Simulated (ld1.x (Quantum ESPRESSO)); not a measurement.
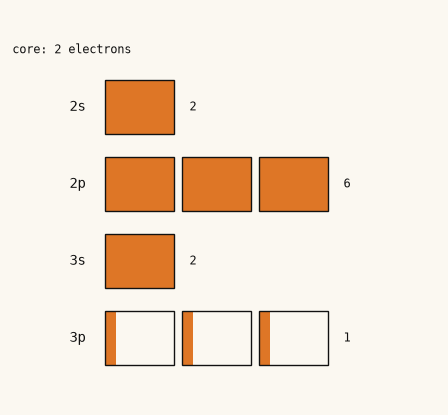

Fig. 1: The valence shells of the reference configuration: a box for each of the 2l + 1 orbitals, shaded by the share of the shell that is filled, with the electron count at the right.

# Pseudopotential generation for Si (part 1 of 2)

Silicon (Si, Z = 14), core [He], reference valence 2s2 2p6 3s2 3p1 (an ion of charge +1), valence charge 12. Computed at this level: TM potential, revPBE, non-relativistic, made with ld1.x (Quantum ESPRESSO) 7.5.

**Input**
```
 &input
   title='Si', zed=14., rel=0, dft='REVPBE', iswitch=3,
   config='[Ne] 3s2 3p1 3d-2',
   nld=3, rlderiv=1.00, eminld=-13.0, emaxld=5.0, deld=0.04
 /
 &inputp
   pseudotype=2, tm=.true., lloc=0,
   nlcc=.true., new_core_ps=.true., rcore=0.45,
   file_pseudopw='Si.UPF', file_wfcaegen='ae.wfc', file_wfcncgen='nc.wfc', file_beta='beta', file_chi='chi'
 /
3
2P  2  1   6.00   0.00  0.90  0.90  0.0
3D  3  2  -2.00   2.19  0.85  0.85  0.0
2S  1  0   2.00   0.00  0.75  0.75  0.0
 &test
   configts(1)='2s2 2p6 3s2 3p1'
 /
```

**Input of the test run**
```
 &input
   title='Si', zed=14., rel=0, dft='REVPBE', iswitch=2,
   config='[Ne] 3s2 3p1 3d-2'
 /
 &test
   file_pseudo='Si.UPF', nconf=8,
   configts(1)='2s2 2p6 3s2 3p1',
   configts(2)='2s2 2p6 3s2 3p2',
   configts(3)='2s2 2p6 3s2 3p0',
   configts(4)='2s2 2p6 3s1 3p0',
   configts(5)='2s2 2p6 3s0 3p0',
   configts(6)='2s1 2p6 3s2 3p2',
   configts(7)='2s2 2p6 3s2 3p2.3',
   configts(8)='2s2 2p6 3s1 3p3'
 /
```

Hardware: 1 CPU thread, shared host.

Run as:
```bash
ld1.x < Si.in > Si.out
```

**Log**
```
     Program LD1 v.7.5
     --------------------------- All-electron run ----------------------------

     Si

     atomic number is 14.00
     dft =REVPBE   lsd =0 sic =0 latt =0  beta=0.20 tr2=1.0E-14
     Exchange-correlation= REVPBE
                           (   1   4   4   4   0   0   0)
     mesh =1141 r(mesh) = 100.57892 a.u. xmin = -7.00 dx = 0.01250
     1 Ry =  13.60569312 eV

     n l     nl                  e(Ry)          e(Ha)          e(eV)
     1 0     1S 1( 2.00)      -131.6560       -65.8280     -1791.2708
     2 0     2S 1( 2.00)       -10.9115        -5.4558      -148.4591
     2 1     2P 1( 6.00)        -7.7230        -3.8615      -105.0763
     3 0     3S 1( 2.00)        -1.3933        -0.6967       -18.9572
     3 1     3P 1( 1.00)        -0.8561        -0.4281       -11.6484

     final scf error:  7.9E-15 reached in  27 iterations

     Etot =    -578.020692 Ry,    -289.010346 Ha,   -7864.372155 eV

     Ekin =     577.193224 Ry,     288.596612 Ha,    7853.113878 eV
     Encl =   -1368.901400 Ry,    -684.450700 Ha,  -18624.852358 eV
     Eh   =     254.605563 Ry,     127.302781 Ha,    3464.085151 eV
     Exc  =     -40.918079 Ry,     -20.459040 Ha,    -556.718827 eV

     normalization and overlap integrals

     s(1S/1S) =  1.000000  <r> =   0.1116  <r2> =    0.0168  r(max) =   0.0732
     s(2S/2S) =  1.000000  <r> =   0.5691  <r2> =    0.3869  r(max) =   0.4543
     s(2P/2P) =  1.000000  <r> =   0.5374  <r2> =    0.3642  r(max) =   0.3910
     s(3S/3S) =  1.000000  <r> =   2.0651  <r2> =    4.9140  r(max) =   1.7523
     s(3P/3P) =  1.000000  <r> =   2.4604  <r2> =    7.0942  r(max) =   2.0359

     ------------------------ End of All-electron run ------------------------

     --------------------- Generating NC pseudopotential ---------------------

      Generating local pot.: lloc=0, matching radius rcloc =   0.7500

      Computing core charge for nlcc:

       r > 0.45 : true rho core
      Core charge pseudized with two Bessel functions
      Integrated core pseudo-charge :   3.08

      Wfc   2P  rcut= 0.892  Using Troullier-Martins method

      Wfc   3D  rcut= 0.849  Using Troullier-Martins method

     ------------------- End of pseudopotential generation -------------------

     --------------------------- All-electron run ----------------------------

     Si

     atomic number is 14.00
     dft =REVPBE   lsd =0 sic =0 latt =0  beta=0.20 tr2=1.0E-14
     Exchange-correlation= REVPBE
                           (   1   4   4   4   0   0   0)
     mesh =1141 r(mesh) = 100.57892 a.u. xmin = -7.00 dx = 0.01250
     1 Ry =  13.60569312 eV

     n l     nl                  e(Ry)          e(Ha)          e(eV)
     1 0     1S 1( 2.00)      -131.6560       -65.8280     -1791.2708
     2 0     2S 1( 2.00)       -10.9115        -5.4558      -148.4591
     2 1     2P 1( 6.00)        -7.7230        -3.8615      -105.0763
     3 0     3S 1( 2.00)        -1.3933        -0.6967       -18.9572
     3 1     3P 1( 1.00)        -0.8561        -0.4281       -11.6484

     final scf error:  7.9E-15 reached in  27 iterations

     Etot =    -578.020692 Ry,    -289.010346 Ha,   -7864.372155 eV

     Ekin =     577.193224 Ry,     288.596612 Ha,    7853.113878 eV
     Encl =   -1368.901400 Ry,    -684.450700 Ha,  -18624.852358 eV
     Eh   =     254.605563 Ry,     127.302781 Ha,    3464.085151 eV
     Exc  =     -40.918079 Ry,     -20.459040 Ha,    -556.718827 eV

     normalization and overlap integrals

     s(1S/1S) =  1.000000  <r> =   0.1116  <r2> =    0.0168  r(max) =   0.0732
     s(2S/2S) =  1.000000  <r> =   0.5691  <r2> =    0.3869  r(max) =   0.4543
     s(2P/2P) =  1.000000  <r> =   0.5374  <r2> =    0.3642  r(max) =   0.3910
     s(3S/3S) =  1.000000  <r> =   2.0651  <r2> =    4.9140  r(max) =   1.7523
     s(3P/3P) =  1.000000  <r> =   2.4604  <r2> =    7.0942  r(max) =   2.0359

     ------------------------ End of All-electron run ------------------------

     Computing logarithmic derivative in   1.00472
     Computing logarithmic derivative in   1.00472
     Computing the partial wave expansion
       no projector for channel:   0
     R is outside the sphere for l=    1 j= 0.00
     R is outside the sphere for l=    2 j= 0.00

     ---------------------- Testing the pseudopotential ----------------------

     Si

     atomic number is 14.00   valence charge is 12.00
     dft =REVPBE   lsd =0 sic =0 latt =0  beta=0.20 tr2=1.0E-14
     mesh =1141 r(mesh) = 100.57892 xmin = -7.00 dx = 0.01250

     n l     nl             e AE (Ry)        e PS (Ry)    De AE-PS (Ry)
     1 0     2S   1( 2.00)      -10.91154      -10.91154        0.00000
     2 1     2P   1( 6.00)       -7.72297       -7.72297       -0.00000
     2 0     3S   1( 2.00)       -1.39333       -1.41517        0.02184  !
     3 1     3P   1( 1.00)       -0.85614       -0.85331       -0.00284

     eps = 3.9E-15  iter = 19

     Etot =    -578.020692 Ry,    -289.010346 Ha,   -7864.372155 eV
     Etotps =  -202.907812 Ry,    -101.453906 Ha,   -2760.701427 eV

     Ekin =     138.670913 Ry,      69.335456 Ha,    1886.713886 eV
     Encl =    -389.124705 Ry,    -194.562353 Ha,   -5294.311329 eV
     Ehrt =     135.283751 Ry,      67.641875 Ha,    1840.629194 eV
     Ecxc =     -24.913569 Ry,     -12.456784 Ha,    -338.966374 eV
     (Ecc =      -1.770646 Ry,      -0.885323 Ha,     -24.090865 eV)
     Epseu=     -62.824201 Ry,     -31.412101 Ha,    -854.766804 eV

     ---------------------- End of pseudopotential test ----------------------
```

**Output of the test run (extracts)**
```
     ---------------------- Testing the pseudopotential ----------------------

     Si

     atomic number is 14.00   valence charge is 12.00
     dft =REVPBE   lsd =0 sic =0 latt =0  beta=0.20 tr2=1.0E-14
     mesh =1141 r(mesh) = 100.57892 xmin = -7.00 dx = 0.01250

     n l     nl             e AE (Ry)        e PS (Ry)    De AE-PS (Ry)
     1 0     2S   1( 2.00)      -10.91154      -10.91154        0.00000
     2 1     2P   1( 6.00)       -7.72297       -7.72297       -0.00000
     2 0     3S   1( 2.00)       -1.39333       -1.41517        0.02184  !
     3 1     3P   1( 1.00)       -0.85614       -0.85331       -0.00284

     eps = 3.8E-15  iter = 19

     Etot =    -578.020692 Ry,    -289.010346 Ha,   -7864.372156 eV
     Etotps =  -202.907812 Ry,    -101.453906 Ha,   -2760.701427 eV

     Ekin =     138.670913 Ry,      69.335456 Ha,    1886.713886 eV
     Encl =    -389.124705 Ry,    -194.562353 Ha,   -5294.311329 eV
     Ehrt =     135.283751 Ry,      67.641875 Ha,    1840.629194 eV
     Ecxc =     -24.913569 Ry,     -12.456784 Ha,    -338.966374 eV
     (Ecc =      -1.770646 Ry,      -0.885323 Ha,     -24.090865 eV)
     Epseu=     -62.824201 Ry,     -31.412101 Ha,    -854.766803 eV

     ---------------------- End of pseudopotential test ----------------------

     ---------------------- Testing the pseudopotential ----------------------

     Si

     atomic number is 14.00   valence charge is 12.00
     dft =REVPBE   lsd =0 sic =0 latt =0  beta=0.20 tr2=1.0E-14
     mesh =1141 r(mesh) = 100.57892 xmin = -7.00 dx = 0.01250

     n l     nl             e AE (Ry)        e PS (Ry)    De AE-PS (Ry)
     1 0     2S   1( 2.00)      -10.21313      -10.21015       -0.00298
     2 1     2P   1( 6.00)       -7.02342       -7.02156       -0.00186
     2 0     3S   1( 2.00)       -0.78925       -0.79576        0.00651  !
     3 1     3P   1( 2.00)       -0.29912       -0.28215       -0.01697  !

     eps = 5.8E-15  iter = 26

     Etot =    -578.589025 Ry,    -289.294512 Ha,   -7872.104717 eV
     Etotps =  -203.465053 Ry,    -101.732526 Ha,   -2768.283071 eV
     dEtot_ae =      -0.568333 Ry
     dEtot_ps =      -0.557241 Ry,   Delta E=      -0.011092 Ry

     Ekin =     139.527621 Ry,      69.763811 Ha,    1898.369999 eV
     Encl =    -397.491750 Ry,    -198.745875 Ha,   -5408.150774 eV
     Ehrt =     143.075486 Ry,      71.537743 Ha,    1946.641157 eV
     Ecxc =     -25.467626 Ry,     -12.733813 Ha,    -346.504701 eV
     (Ecc =      -1.770646 Ry,      -0.885323 Ha,     -24.090865 eV)
     Epseu=     -63.108784 Ry,     -31.554392 Ha,    -858.638752 eV

     ---------------------- End of pseudopotential test ----------------------

     ---------------------- Testing the pseudopotential ----------------------

     Si

     atomic number is 14.00   valence charge is 12.00
     dft =REVPBE   lsd =0 sic =0 latt =0  beta=0.20 tr2=1.0E-14
     mesh =1141 r(mesh) = 100.57892 xmin = -7.00 dx = 0.01250

     n l     nl             e AE (Ry)        e PS (Ry)    De AE-PS (Ry)
     1 0     2S   1( 2.00)      -11.77810      -11.78165        0.00355
     2 1     2P   1( 6.00)       -8.59184       -8.59315        0.00131
     2 0     3S   1( 2.00)       -2.08931       -2.14271        0.05340  !
     3 1     3P   1( 0.00)       -1.50507       -1.53198        0.02692  !

     eps = 8.3E-16  iter = 19

     Etot =    -576.846260 Ry,    -288.423130 Ha,   -7848.393187 eV
     Etotps =  -201.722875 Ry,    -100.861438 Ha,   -2744.579540 eV
     dEtot_ae =       1.174433 Ry
     dEtot_ps =       1.184937 Ry,   Delta E=      -0.010504 Ry

     Ekin =     137.106012 Ry,      68.553006 Ha,    1865.422330 eV
     Encl =    -378.709512 Ry,    -189.354756 Ha,   -5152.605403 eV
     Ehrt =     126.432523 Ry,      63.216262 Ha,    1720.202115 eV
     Ecxc =     -24.216855 Ry,     -12.108428 Ha,    -329.487103 eV
     (Ecc =      -1.770646 Ry,      -0.885323 Ha,     -24.090865 eV)
     Epseu=     -62.335044 Ry,     -31.167522 Ha,    -848.111479 eV

     ---------------------- End of pseudopotential test ----------------------

     ---------------------- Testing the pseudopotential ----------------------

     Si

     atomic number is 14.00   valence charge is 12.00
     dft =REVPBE   lsd =0 sic =0 latt =0  beta=0.20 tr2=1.0E-14
     mesh =1141 r(mesh) = 100.57892 xmin = -7.00 dx = 0.01250

     n l     nl             e AE (Ry)        e PS (Ry)    De AE-PS (Ry)
     1 0     2S   1( 2.00)      -12.88376      -12.90857        0.02481  !
     2 1     2P   1( 6.00)       -9.69984       -9.72097        0.02113  !
     2 0     3S   1( 1.00)       -2.88476       -3.00157        0.11681  !
     3 1     3P   1( 0.00)       -2.25332       -2.33843        0.08510  !

     eps = 2.0E-15  iter = 15

     Etot =    -574.361397 Ry,    -287.180698 Ha,   -7814.584904 eV
     Etotps =  -199.155657 Ry,     -99.577828 Ha,   -2709.650752 eV
     dEtot_ae =       3.659296 Ry
     dEtot_ps =       3.752155 Ry,   Delta E=      -0.092860 Ry

     Ekin =     135.991559 Ry,      67.995779 Ha,    1850.259415 eV
     Encl =    -365.141498 Ry,    -182.570749 Ha,   -4968.003163 eV
     Ehrt =     116.006127 Ry,      58.003063 Ha,    1578.343761 eV
     Ecxc =     -23.342689 Ry,     -11.671345 Ha,    -317.593470 eV
     (Ecc =      -1.770646 Ry,      -0.885323 Ha,     -24.090865 eV)
     Epseu=     -62.669155 Ry,     -31.334578 Ha,    -852.657296 eV

     ---------------------- End of pseudopotential test ----------------------

     ---------------------- Testing the pseudopotential ----------------------

     Si

     atomic number is 14.00   valence charge is 12.00
     dft =REVPBE   lsd =0 sic =0 latt =0  beta=0.20 tr2=1.0E-14
     mesh =1141 r(mesh) = 100.57892 xmin = -7.00 dx = 0.01250

     n l     nl             e AE (Ry)        e PS (Ry)    De AE-PS (Ry)
     1 0     2S   1( 2.00)      -14.09242      -14.14038        0.04797  !
     2 1     2P   1( 6.00)      -10.91177      -10.95419        0.04242  !
     2 0     3S   1( 0.00)       -3.70786       -3.91079        0.20293  !
     3 1     3P   1( 0.00)       -3.01734       -3.20222        0.18488  !

     eps = 6.7E-15  iter = 17

     Etot =    -571.060150 Ry,    -285.530075 Ha,   -7769.669152 eV
     Etotps =  -195.702848 Ry,     -97.851424 Ha,   -2662.672900 eV
     dEtot_ae =       6.960542 Ry
     dEtot_ps =       7.204964 Ry,   Delta E=      -0.244421 Ry

     Ekin =     134.523598 Ry,      67.261799 Ha,    1830.286796 eV
     Encl =    -350.258968 Ry,    -175.129484 Ha,   -4765.516028 eV
     Ehrt =     105.596014 Ry,      52.798007 Ha,    1436.706966 eV
     Ecxc =     -22.450320 Ry,     -11.225160 Ha,    -305.452161 eV
     (Ecc =      -1.770646 Ry,      -0.885323 Ha,     -24.090865 eV)
     Epseu=     -63.113174 Ry,     -31.556587 Ha,    -858.698473 eV

     ---------------------- End of pseudopotential test ----------------------
```

(Continued in part 2.) Outcome of the run: generated; the pseudo-atom misses its reference levels by up to 0.30 eV (3s, which has no pseudo-wave of its own).

The run behind this took 1.1 s of wall time on one thread (processor not recorded).
